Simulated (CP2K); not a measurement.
# HNO3 (peroxynitrous acid) at 4 levels

Wanted: a comparison of 4 runs (HF/3-21G, AM1, GFN2-xTB, PM6) of HNO3 (peroxynitrous acid). 

Program for the calculation: CP2K 2026.2.

5 further runs of the same task are left out: 5 that didn't finish.

### Step 1. The system as given

HNO3 has 5 atoms, charge 0, and is taken as a singlet. As SMILES, `O=NOO`. The O3–O4 distance was set to 2.101 Å, away from the relaxed value. At this shape a bond of the SMILES string is far longer than usual.

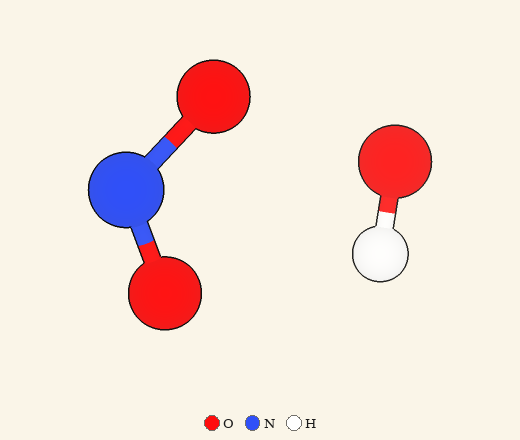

The structure, seen from a chosen angle (oxygen red, nitrogen blue, hydrogen white).

### Step 2. The energy at HF/3-21G (run 1)

mol.inp reads:

```
&FORCE_EVAL
    METHOD QS
    &DFT
        BASIS_SET_FILE_NAME ./3_21g.basis
        POTENTIAL_FILE_NAME POTENTIAL
        # Quickstep
        &QS
            METHOD GAPW
            EPS_DEFAULT 1.0E-10
        &END QS
        # real-space grids
        &MGRID
            CUTOFF 280
            REL_CUTOFF 50
            NGRIDS 4
        &END MGRID
        &POISSON
            PERIODIC NONE
            POISSON_SOLVER MULTIPOLE
        &END POISSON
        # SCF settings
        &SCF
            SCF_GUESS ATOMIC
            EPS_SCF 1.0E-07
            MAX_SCF 80
            ADDED_MOS 3
            &DIAGONALIZATION
                ALGORITHM STANDARD
            &END DIAGONALIZATION
            &MIXING
                METHOD DIRECT_P_MIXING
                ALPHA 0.4
            &END MIXING
        &END SCF
        # exchange and correlation
        &XC
            &XC_FUNCTIONAL NONE
            &END XC_FUNCTIONAL
            &HF
                FRACTION 1
                &SCREENING
                    EPS_SCHWARZ 1.0E-10
                &END SCREENING
                &MEMORY
                    MAX_MEMORY 1050
                &END MEMORY
            &END HF
        &END XC
        &PRINT
            &MOMENTS
                PERIODIC F
                REFERENCE COM
                MAX_MOMENT 1
            &END MOMENTS
            &MO ON
                ENERGIES T
                OCCUPATION_NUMBERS T
                NDIGITS 6
                &EACH
                    QS_SCF 0
                &END EACH
                ADD_LAST NUMERIC
            &END MO
            &LOWDIN ON
            &END LOWDIN
            &HIRSHFELD OFF
            &END HIRSHFELD
        &END PRINT
    &END DFT
    # atoms, cell and kinds
    &SUBSYS
        &CELL
            ABC 9.5 8.9 8.8
            PERIODIC NONE
        &END CELL
        &COORD
            O      4.500357     3.484320     5.302942
            N      3.492237     3.691330     4.724672
            O      3.588917     4.608160     3.734882
            O      5.514443     5.415681     3.497058
            H      6.007763     4.937000     4.201328
        &END COORD
        &KIND O
            BASIS_SET 3-21G
            POTENTIAL ALL
            LEBEDEV_GRID 194
            RADIAL_GRID 100
        &END KIND
        &KIND N
            BASIS_SET 3-21G
            POTENTIAL ALL
            LEBEDEV_GRID 194
            RADIAL_GRID 100
        &END KIND
        &KIND H
            BASIS_SET 3-21G
            POTENTIAL ALL
            LEBEDEV_GRID 194
            RADIAL_GRID 100
        &END KIND
    &END SUBSYS
&END FORCE_EVAL
&GLOBAL
    PROJECT mol
    RUN_TYPE ENERGY
    PRINT_LEVEL MEDIUM
&END GLOBAL
```

Started as:

```console
OMP_NUM_THREADS=1 cp2k.psmp mol.inp > mol.out
```

Output:

```text
CP2K| version string:                                       CP2K version 2026.2
[...]
 GLOBAL| Method name                                                        CP2K
[...]
 GLOBAL| Run type                                                         ENERGY
[...]
 DFT| Spin restricted Kohn-Sham (RKS) calculation                            RKS
 DFT| Multiplicity                                                             1
[...]
 DFT| Charge                                                                   0
[...]
 QS| Method:                                                                GAPW
[...]
 QS| Density cutoff [a.u.]:                                                140.0
[...]
 QS| Relative density cutoff [a.u.]:                                        25.0
[...]
                             - Atoms:                                          5
[...]
                             - Spherical basis functions:                     38
[...]
 Number of electrons:                                                         32
[...]
     1 P_Mix/Diag. 0.40E+00    0.3     0.50725181      -277.9399688420 -2.78E+02
[...]
    28 DIIS/Diag.  0.21E-06    0.1     0.00000010      -277.7017687394 -3.41E-13
  *** SCF run converged in    28 steps ***
[...]
  Overlap energy of the core charge distribution:               0.00000013901289
  Self energy of the core charge distribution:               -267.94041138565962
  Core Hamiltonian energy:                                    -26.17322402301406
  Hartree energy:                                              77.59192539067598
  Exchange-correlation energy:                                  0.00000000000000
  Hartree-Fock Exchange energy:                               -31.13611159883355
[...]
 ENERGY| Total FORCE_EVAL ( QS ) energy [hartree]           -277.701768739352303
[...]
```

Wall time 4.8 s (1 thread of Arm Neoverse V2, shared host); peak memory 0.4 GiB.

### Step 3. A single-point energy at AM1 (run 2)

molecule.xyz reads:

```xyz
5

O     -0.505486    -1.104481     1.058334
N     -1.513606    -0.897471     0.480064
O     -1.416926     0.019359    -0.509726
O      0.508600     0.826880    -0.747550
H      1.001920     0.348200    -0.043280
```

calc.inp reads:

```
&FORCE_EVAL
  METHOD Quickstep
  &DFT
    CHARGE 0
    MULTIPLICITY 1
    ! Quickstep
    &QS
      METHOD AM1
      EPS_DEFAULT 1.0E-10
      &SE
        &COULOMB
          CUTOFF [angstrom] 50
          RC_RANGE [angstrom] 0
        &END COULOMB
        &EXCHANGE
          CUTOFF [angstrom] 50
          RC_RANGE [angstrom] 0
        &END EXCHANGE
      &END SE
    &END QS
    &POISSON
      PERIODIC NONE
      POISSON_SOLVER ANALYTIC
    &END POISSON
    &SCF
      SCF_GUESS ATOMIC
      EPS_SCF 1.0E-06
      MAX_SCF 150
      ADDED_MOS 4
      &DIAGONALIZATION
        ALGORITHM STANDARD
      &END DIAGONALIZATION
      &MIXING
        METHOD DIRECT_P_MIXING
        ALPHA 0.4
      &END MIXING
    &END SCF
    ! extra output
    &PRINT
      &MOMENTS
        PERIODIC F
        REFERENCE COM
        MAX_MOMENT 1
      &END MOMENTS
      &MO ON
        ENERGIES T
        OCCUPATION_NUMBERS T
        NDIGITS 6
        &EACH
          QS_SCF 0
        &END EACH
        ADD_LAST NUMERIC
      &END MO
      &HIRSHFELD OFF
      &END HIRSHFELD
    &END PRINT
  &END DFT
  ! structure
  &SUBSYS
    ! box in angstrom
    &CELL
      ABC [angstrom] 12.5 11.9 11.8
      PERIODIC NONE
    &END CELL
    &TOPOLOGY
      COORD_FILE_NAME molecule.xyz
      COORD_FILE_FORMAT XYZ
      &CENTER_COORDINATES
      &END CENTER_COORDINATES
    &END TOPOLOGY
  &END SUBSYS
&END FORCE_EVAL

&GLOBAL
  PROJECT calc
  RUN_TYPE ENERGY
  PRINT_LEVEL MEDIUM
&END GLOBAL
```

Started as:

```console
OMP_NUM_THREADS=1 cp2k.psmp -i calc.inp -o calc.out
```

Output:

```text
CP2K| version string:                                       CP2K version 2026.2
[...]
 GLOBAL| Method name                                                        CP2K
[...]
 GLOBAL| Run type                                                         ENERGY
[...]
                             - Atoms:                                          5
[...]
                             - Spherical basis functions:                     17
[...]
 Number of electrons:                                                         24
[...]
     1 P_Mix/Diag. 0.40E+00    0.0     0.66155923       -38.4160509147 -3.84E+01
[...]
    22 DIIS/Diag.  0.14E-06    0.0     0.00000052       -43.1605695050 -5.14E-12
  *** SCF run converged in    22 steps ***
  Core-core repulsion energy [eV]:                           1480.24714253781281
  Core Hamiltonian energy [eV]:                             -1930.43909292599756
  Two-electron integral energy [eV]:                        -1448.53374776226133
  Electronic energy [eV]:                                   -2654.70596680712833
  Total energy [eV]:                                        -1174.45882426931553
  Atomic reference energy [eV]:                              1177.01039721018310
  Heat of formation [kcal/mol]:                                58.84067451139353
[...]
 SE_DIPOLE| Moment [Debye]         -0.87005901       0.39988850      -0.74621617
 SE_DIPOLE| Derivative [a.u.]       0.00000000       0.00000000       0.00000000
 ENERGY| Total FORCE_EVAL ( QS ) energy [hartree]            -43.160569505043455
[...]
```

Run time: 0.22 s. Hardware: 1 thread of Arm Neoverse V2, shared host.

Run 3 isn't shown in full; the table further down has it.

### Step 4. A single-point energy at PM6 (run 4)

molecule.pdb reads:

```
HETATM    1 O    MOL A   1      -0.505  -1.104   1.058  1.00  0.00           O
HETATM    2 N    MOL A   1      -1.514  -0.897   0.480  1.00  0.00           N
HETATM    3 O    MOL A   1      -1.417   0.019  -0.510  1.00  0.00           O
HETATM    4 O    MOL A   1       0.509   0.827  -0.748  1.00  0.00           O
HETATM    5 H    MOL A   1       1.002   0.348  -0.043  1.00  0.00           H
END
```

mol.inp reads:

```
&GLOBAL
    PROJECT mol
    RUN_TYPE ENERGY
    PRINT_LEVEL MEDIUM
&END
&FORCE_EVAL
    METHOD QUICKSTEP
    &DFT
        &QS
            METHOD PM6
            EPS_DEFAULT 1.0E-10
            &SE
                &COULOMB
                    CUTOFF [angstrom] 50
                    RC_RANGE [angstrom] 0
                &END
                &EXCHANGE
                    CUTOFF [angstrom] 50
                    RC_RANGE [angstrom] 0
                &END
            &END
        &END
        &POISSON
            PERIODIC NONE
            POISSON_SOLVER ANALYTIC
        &END
        &SCF
            SCF_GUESS ATOMIC
            EPS_SCF 1.0E-06
            MAX_SCF 150
            ADDED_MOS 2
            &DIAGONALIZATION
                ALGORITHM STANDARD
            &END
            &MIXING
                METHOD DIRECT_P_MIXING
                ALPHA 0.4
            &END
        &END
        &PRINT
            &MOMENTS
                PERIODIC F
                REFERENCE COM
                MAX_MOMENT 1
            &END
            &MO ON
                ENERGIES T
                OCCUPATION_NUMBERS T
                NDIGITS 6
                &EACH
                    QS_SCF 0
                &END
                ADD_LAST NUMERIC
            &END
            &HIRSHFELD OFF
            &END
        &END
    &END
    &SUBSYS
        &CELL
            ABC 10.5 9.9 9.8
            PERIODIC NONE
        &END
        &TOPOLOGY
            COORD_FILE_NAME molecule.pdb
            COORD_FILE_FORMAT PDB
            CONN_FILE_FORMAT OFF
            &CENTER_COORDINATES
            &END
        &END
    &END
&END
```

Started as:

```console
OMP_NUM_THREADS=1 cp2k.psmp -i mol.inp > mol.out 2>&1
```

Output:

```text
CP2K| version string:                                       CP2K version 2026.2
[...]
 GLOBAL| Method name                                                        CP2K
[...]
 GLOBAL| Run type                                                         ENERGY
[...]
                             - Atoms:                                          5
[...]
                             - Spherical basis functions:                     17
[...]
 Number of electrons:                                                         24
[...]
     1 P_Mix/Diag. 0.40E+00    0.0     0.70646585       -34.8506842354 -3.49E+01
[...]
    17 DIIS/Diag.  0.13E-06    0.0     0.00000022       -38.9388792936 -1.61E-12
  *** SCF run converged in    17 steps ***
  Core-core repulsion energy [eV]:                           1389.71964469435693
  Core Hamiltonian energy [eV]:                             -1750.17081191529974
  Two-electron integral energy [eV]:                        -1398.25924836008039
  Electronic energy [eV]:                                   -2449.30043609533959
  Total energy [eV]:                                        -1059.58079140098289
  Atomic reference energy [eV]:                              1062.48772371018276
  Heat of formation [kcal/mol]:                                67.03545687160407
[...]
 SE_DIPOLE| Moment [Debye]          0.46270293       1.47927413      -1.49323898
 SE_DIPOLE| Derivative [a.u.]       0.00000000       0.00000000       0.00000000
 ENERGY| Total FORCE_EVAL ( QS ) energy [hartree]            -38.938879293553022
[...]
```

It took 0.22 s on 1 thread of Arm Neoverse V2, shared host.

### Step 5. The series

```tsv
run	level	scheme	SCF convergence threshold	energy (Eh)	dipole moment (D)	HOMO energy (eV)	LUMO energy (eV)	wall time
1	HF/3-21G	GAPW	1e-07	-277.701769	2.24	-11.79	-1.21	4.8 s
2	AM1	–	1e-06	-43.160570	1.21	-11.73	-4.15	0.22 s
3	GFN2-xTB	–	1e-06	-15.347260	2.36	-13.08	-11.71	0.22 s
4	PM6	–	1e-06	-38.938879	2.15	-11.07	-4.42	0.22 s
```

### Step 6. Outcome

| quantity | value |
| --- | --- |
| run 4: total energy | -38.93888 Eh |
| run 4: dipole moment | 2.15 D |
| run 4: HOMO energy | -11.07 eV |
| run 4: LUMO energy | -4.42 eV |
| run 4: HOMO–LUMO gap | 6.65 eV |
| run 4: heat of formation | 67.0 kcal/mol |

**Reading.** The dipole moment (its size) runs from 1.21 D (AM1) to 2.36 D (GFN2-xTB). Some of these are taken from atomic charges alone. The HOMO–LUMO gap runs from 1.37 eV (GFN2-xTB) to 10.58 eV (HF/3-21G). The two ends differ in method and basis and Hamiltonian. Force-field and semi-empirical energies have zeros of their own, so their totals don't compare. All runs together took 5.5 s, the longest 4.8 s.
